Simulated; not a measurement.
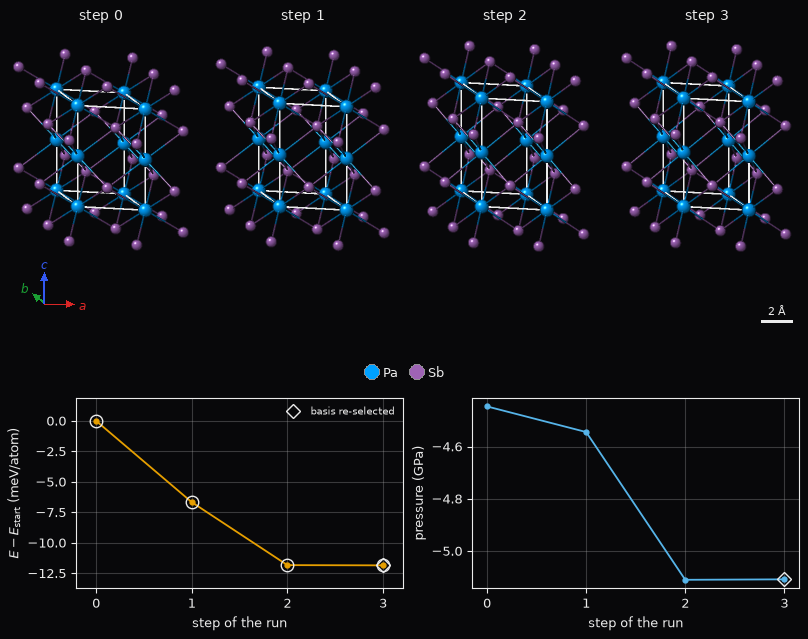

Frames of a relaxation of crystalline PaSb (built on the NiAs type) (coarse preliminary run), marked on the history of the run. Style: ball-and-stick. Shown: the cell of the calculation, slightly off an axis.

Case: volume 31.048 Å^3/atom.

All numbers below come from DFT PBEsol, scalar-relativistic, plane waves, PAW.

Input file:
```yaml
crystal:
  lattice:
    - [4.5632512418, 0.0, 0.0]
    - [-2.2816256209, 3.9518914993, 0.0]
    - [0.0, 0.0, 6.8866918116]
  atoms:
    - { symbol: Pa, position: [0.0, 0.0, 0.0], spin: 1.09 }
    - { symbol: Pa, position: [0.0, 0.0, 0.5], spin: 1.09 }
    - { symbol: Sb, position: [0.3333333333, 0.6666666667, 0.25] }
    - { symbol: Sb, position: [0.6666666667, 0.3333333333, 0.75] }
basis:
  ecutwfc: 420
  ecutrho_ratio: 4
kpoints:
  mp_grid: { grid: [4, 4, 4] }
hamiltonian:
  xc: pbesol
scf:
  occupations: { method: gaussian, width: 0.05 }
output:
  forces: true
  stress: true
  eigenvalues: true
  populations: true
magnetization:
  spin_polarized: true
relax:
  f_tol: 0.04
  max_steps: 40
  cell: { stress_tol: 0.4, fix: [volume] }
```

Run as
```bash
dft run input.yaml --threads 4 --pin off --max-ram 8192MiB --backend cpu --events-out ev --progress --plain --runs-dir out
```

What happens along the run?

Answer. Over 2 accepted moves (3 points after the start) the energy falls by 11.8 meV per atom. All forces vanish by symmetry, so only the cell relaxes. Pressure: −4.45 GPa at the start and −5.11 GPa at the end. The SCF was repeated once at an unchanged geometry on a basis and grid sized afresh for the cell, which shifted the energy by less than 0.05 meV per atom at most. The atoms keep their places relative to the cell (all moves are under 0.005 Å). The drawn cell changes at constant volume: a = b 4.563 → 4.408 Å (−3.4 %), c 6.887 → 7.382 Å (+7.2 %). Among the contacts that change: Pa1–Pa2 3.443 → 3.691 Å. Among the angles between lasting bonds that change: Pa1–Sb3–Pa2 66.3° → 71.9°, Pa1–Sb3–Pa1 92.9° → 89.0°, Sb3–Pa1–Sb4 87.1° → 91.0°. The space group stays P6_3/mmc (No. 194). Cost: 14 s on 4 threads of Arm Neoverse V1, on a shared host, peak memory 0.56 GiB. From step 0 to 1: energy −6.7 meV per atom. From step 1 to 2: energy −5.2 meV per atom. From step 2 to 3: energy 0.0 meV per atom.

```csv
step,"E − E(0), meV/atom","pressure, GPa",note
0,0.00,-4.45,
1,-6.67,-4.54,
2,-11.83,-5.11,
3,-11.85,-5.11,"same geometry, new basis"
```
